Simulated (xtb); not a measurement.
**P$_{2}$H$_{4}$: single-point calculation**

The run: single-point calculation of P$_{2}$H$_{4}$. Method and program: GFN1-xTB (xtb 6.7.1 later snapshot).

The geometry comes from this level: GFN2-xTB.

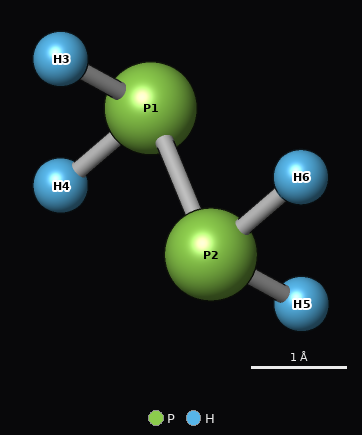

Fig. 1: The input geometry (ball-and-stick view, seen at a tilt; atoms are numbered from 1 in the order of the input).

### Summary

```json
{"quantity": "outcome", "value": "converged"}
{"quantity": "electrons treated", "value": "14"}
{"quantity": "total energy", "value": "−7.429429 hartree"}
{"quantity": "dispersion energy", "value": "−0.001674 hartree"}
{"quantity": "basis functions", "value": "28"}
{"quantity": "HOMO", "value": "−10.67 eV"}
{"quantity": "LUMO", "value": "−5.46 eV"}
{"quantity": "dipole moment", "value": "0.00 D"}
{"quantity": "hardware", "value": "1 thread of Arm Neoverse V1, 24 GiB of memory available, shared host"}
{"quantity": "peak memory", "value": "0.074 GiB"}
```

Settings noted for this run: method = gfn1-xtb; task = energy; x = {"broyden_damping": 0.6}.

### Input (coord)
```
$coord
     -0.535019260404     -0.330513099197     -1.937555092840  p
      0.535869637160      0.326998208605      1.933038647402  p
     -3.095446981182      0.121471595291     -1.485740473703  h
     -0.834767618292     -2.928262910936     -1.598481534298  h
      3.097733549793     -0.117446478645      1.492203337049  h
      0.831630672925      2.927752684883      1.596535116390  h
$end
```

### File input.inp
```
$scc
   broydamp=0.6
$end
```

Command:
```bash
xtb coord -c 0 -I input.inp --gfn 1 > xtb.out
```

### The program's output
```
* xtb version 6.7.1
   ID    Z sym.   atoms
    1   15 p      1, 2
    2    1 h      3-6

           -------------------------------------------------
          |                Calculation Setup                |
           -------------------------------------------------

          program call               : xtb coord -c 0 -I input.inp --gfn 1
          coordinate file            : coord
          omp threads                :                     1

           -------------------------------------------------
          |                 G F N 1 - x T B                 |
           -------------------------------------------------

      * Hamiltonian:
        H0-scaling (s, p, d)           1.850000    2.250000    2.000000
        zeta-weighting                 0.000000
      * Dispersion:
        s8                             2.400000
        a1                             0.630000
        a2                             5.000000
        s9                             0.000000
      * Repulsion:
        kExp                           1.500000
        rExp                           1.000000
      * Coulomb:
        alpha                          2.000000
        third order                    atomic
        anisotropic                    false
      * Halogen bond correction:
        rad-scale                      1.300000
        damping                        0.440000

          ...................................................
          :                      SETUP                      :
          :.................................................:
          :  # basis functions                  28          :
          :  # atomic orbitals                  26          :
          :  # shells                           14          :
          :  # electrons                        14          :
          :  # halogen bonds                     0          :
          :  max. iterations                   250          :
          :  Hamiltonian                  GFN1-xTB          :
          :  restarted?                      false          :
          :  GBSA solvation                  false          :
          :  PC potential                    false          :
          :  electronic temp.          300.0000000     K    :
          :  accuracy                    1.0000000          :
          :  -> integral cutoff          0.2500000E+02      :
          :  -> integral neglect         0.1000000E-07      :
          :  -> SCF convergence          0.1000000E-05 Eh   :
          :  -> wf. convergence          0.2000000E-04 e    :
          :  Broyden damping             0.6000000          :
          :  net charge                          0          :
          :  unpaired electrons                  0          :
          ...................................................

 iter      E             dE          RMSdq      gap      omega  full diag
   1     -7.4383624 -0.743836E+01  0.251E+00    5.32       0.0  T
   2     -7.4585640 -0.202017E-01  0.181E+00    5.12       1.0  T
   3     -7.4724915 -0.139275E-01  0.471E-01    5.22       1.0  T
   4     -7.4725399 -0.484325E-04  0.149E-02    5.21       2.7  T
   5     -7.4725351  0.486331E-05  0.220E-02    5.22       1.9  T
   6     -7.4725420 -0.696236E-05  0.380E-03    5.22      10.8  T
   7     -7.4725421 -0.551050E-07  0.103E-04    5.22     396.5  T
   8     -7.4725421 -0.554001E-10  0.369E-06    5.22   11050.0  T

   *** convergence criteria satisfied after 8 iterations ***

         #    Occupation            Energy/Eh            Energy/eV
      -------------------------------------------------------------
         1        2.0000           -0.7519097             -20.4605
         2        2.0000           -0.7005862             -19.0639
         3        2.0000           -0.5073747             -13.8064
         4        2.0000           -0.4719260             -12.8418
         5        2.0000           -0.4673420             -12.7170
         6        2.0000           -0.4525910             -12.3156
         7        2.0000           -0.3922769             -10.6744 (HOMO)
         8                         -0.2006166              -5.4591 (LUMO)
         9                         -0.1759287              -4.7873
        10                         -0.1752776              -4.7695
        11                         -0.1393640              -3.7923
        12                         -0.0788476              -2.1456
       ...                                ...                  ...
        26                          1.2174587              33.1287
      -------------------------------------------------------------
                  HL-Gap            0.1916603 Eh            5.2153 eV
             Fermi-level           -0.2964467 Eh           -8.0667 eV

 SCC (total)                   0 d,  0 h,  0 min,  0.004 sec
 SCC setup                      ...        0 min,  0.000 sec (  1.687%)
 Dispersion                     ...        0 min,  0.000 sec (  0.658%)
 classical contributions        ...        0 min,  0.000 sec (  0.135%)
 integral evaluation            ...        0 min,  0.001 sec ( 24.488%)
 iterations                     ...        0 min,  0.001 sec ( 32.896%)
 molecular gradient             ...        0 min,  0.001 sec ( 36.965%)
 printout                       ...        0 min,  0.000 sec (  2.856%)

         :::::::::::::::::::::::::::::::::::::::::::::::::::::
         ::                     SUMMARY                     ::
         :::::::::::::::::::::::::::::::::::::::::::::::::::::
         :: total energy              -7.429429303274 Eh    ::
         :: gradient norm              0.005883017747 Eh/a0 ::
         :: HOMO-LUMO gap              5.215342018713 eV    ::
         ::.................................................::
         :: SCC energy                -7.472542070479 Eh    ::
         :: -> electrostatic           0.000130695186 Eh    ::
         :: repulsion energy           0.044786592273 Eh    ::
         :: dispersion energy         -0.001673825068 Eh    ::
         :: halogen bond corr.         0.000000000000 Eh    ::
         :: add. restraining           0.000000000000 Eh    ::
         :: total charge               0.000000000000 e     ::
         :::::::::::::::::::::::::::::::::::::::::::::::::::::

           -------------------------------------------------
          |                Property Printout                |
           -------------------------------------------------

    * Orbital Energies and Occupations

         #    Occupation            Energy/Eh            Energy/eV
      -------------------------------------------------------------
         1        2.0000           -0.7519097             -20.4605
         2        2.0000           -0.7005862             -19.0639
         3        2.0000           -0.5073747             -13.8064
         4        2.0000           -0.4719260             -12.8418
         5        2.0000           -0.4673420             -12.7170
         6        2.0000           -0.4525910             -12.3156
         7        2.0000           -0.3922769             -10.6744 (HOMO)
         8                         -0.2006166              -5.4591 (LUMO)
         9                         -0.1759287              -4.7873
        10                         -0.1752776              -4.7695
        11                         -0.1393640              -3.7923
        12                         -0.0788476              -2.1456
        13                         -0.0737399              -2.0066
        14                         -0.0641547              -1.7457
        15                         -0.0362316              -0.9859
        16                         -0.0204128              -0.5555
        17                         -0.0103335              -0.2812
        18                         -0.0026951              -0.0733
       ...                                ...                  ...
        26                          1.2174587              33.1287
      -------------------------------------------------------------
                  HL-Gap            0.1916603 Eh            5.2153 eV
             Fermi-level           -0.2964467 Eh           -8.0667 eV

  Mulliken/CM5 charges         n(s)   n(p)   n(d)
     1     -0.02758 -0.20337   1.761  3.132  0.134
     2     -0.02762 -0.20343   1.761  3.133  0.135
     3      0.01372  0.10154   0.986  0.000  0.000
     4      0.01394  0.10198   0.986  0.000  0.000
     5      0.01386  0.10183   0.986  0.000  0.000
     6      0.01367  0.10145   0.986  0.000  0.000

Wiberg/Mayer (AO) data.
largest (>0.10) Wiberg bond orders for each atom

 ---------------------------------------------------------------------------
     #   Z sym  total        # sym  WBO       # sym  WBO       # sym  WBO
 ---------------------------------------------------------------------------
     1  15      3.299 --     2      1.303     4      0.971     3      0.971
     2  15      3.299 --     1      1.303     5      0.971     6      0.971
     3   1      1.007 --     1      0.971
     4   1      1.007 --     1      0.971
     5   1      1.007 --     2      0.971
     6   1      1.007 --     2      0.971
 ---------------------------------------------------------------------------

Topologies differ in total number of bonds
Writing topology from bond orders to xtbtopo.mol

 dipole moment from electron density (au)
     X       Y       Z
   0.0009  -0.0015  -0.0006  total (Debye):    0.005

           -------------------------------------------------
          | TOTAL ENERGY               -7.429429303274 Eh   |
          | GRADIENT NORM               0.005883017747 Eh/α |
          | HOMO-LUMO GAP               5.215342018713 eV   |
           -------------------------------------------------

------------------------------------------------------------------------
------------------------------------------------------------------------
 total:
 *  cpu-time:     0 d,  0 h,  0 min,  0.008 sec
 * ratio c/w:     1.000 speedup
 SCF:
 *  cpu-time:     0 d,  0 h,  0 min,  0.004 sec
 * ratio c/w:     1.000 speedup
```

### Standard error
```
normal termination of xtb
```
